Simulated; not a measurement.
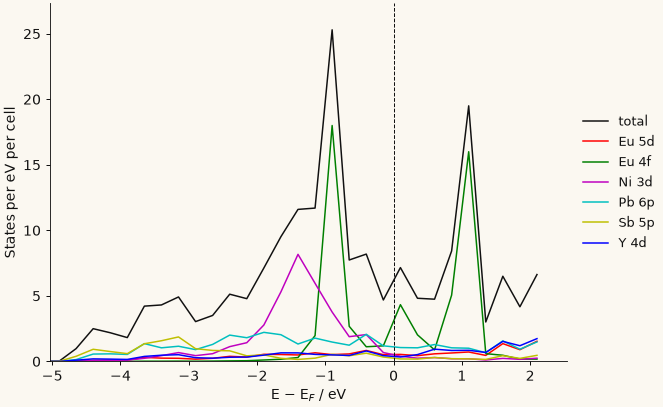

Density of states of EuYNiSbPb3 (interface cell), 7 atoms in the cell. Computed with an electronic-structure code: DFT with r2SCAN, PAW plane waves, no spin polarisation, 4×4×2 k mesh. Energies are counted from the Fermi level. The partial curves are projected on Löwdin-orthogonalised atomic shells.

It is a metal. The density of states at the Fermi level is about 5.9 per eV and cell (mean within 0.25 eV), or 0.85 per atom. By projected weight, the states within 0.3 eV of the Fermi level are Eu 4f (45 %) and Pb 6p (20 %). Over the range shown, the centre of the Eu 4f weight lies 0.1 eV above the Fermi level, and about 45 % of the shell is filled. The tallest peak in the window is at −0.9 eV; by projected weight it is Eu 4f (70 %) and Ni 3d (15 %).

The open f shell carries no moment in this run, so this isn't likely the ground state. This magnetic state lies 1031 meV an atom above the lowest one found. The atoms aren't at rest in this cell (largest force 5.6 eV/Å), so the relaxed material can differ. Spin-orbit coupling is left out, which matters for Pb and Eu.

The run behind this (7 atoms in its input) needed 4.7 min of wall time on one thread (processor not recorded). The program was a development build.
